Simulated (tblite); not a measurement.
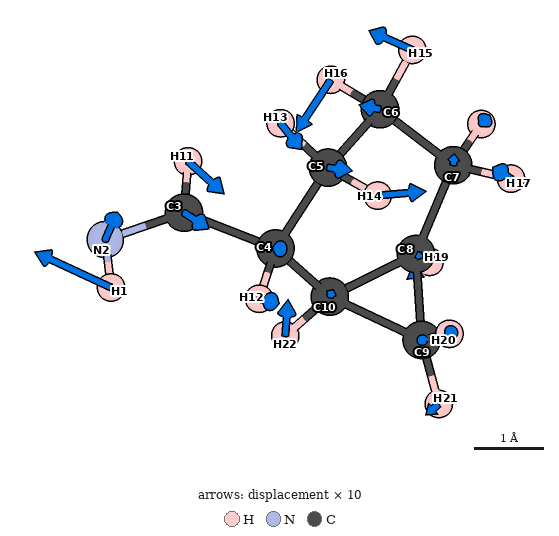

This is a relaxation of C8H13N. The starting structure is drawn; blue arrows show the displacements, 10 times their true length. The two geometries are superimposed by the best rigid fit.

The picture is a ball-and-stick view, seen at a tilt.

Theory: tblite, GFN2-xTB geometry optimisation, gas phase. 

Question: Which element moves most?

Answer: Hydrogen: up to 0.13 Å, against 0.08 Å for nitrogen.

Question: Describe the change and its energy.

Answer: The energy falls by 12.9 kJ/mol in 36 geometry steps. The atom that moves furthest after the best rigid fit is an H atom (0.13 Å). Largest moves by element: H 0.13 Å, N 0.08 Å, C 0.06 Å. Near-neighbour distances that change, for instance: C–N 1.284 → 1.253 Å, C–C 1.533 → 1.506 Å, C–C 1.498 → 1.517 Å, C–H 1.110 → 1.091 Å. Among the angles between lasting bonds that change: N–C–C 122.6° → 128.1°, N–C–H 120.3° → 116.0°, C–C–H 118.2° → 116.0°.
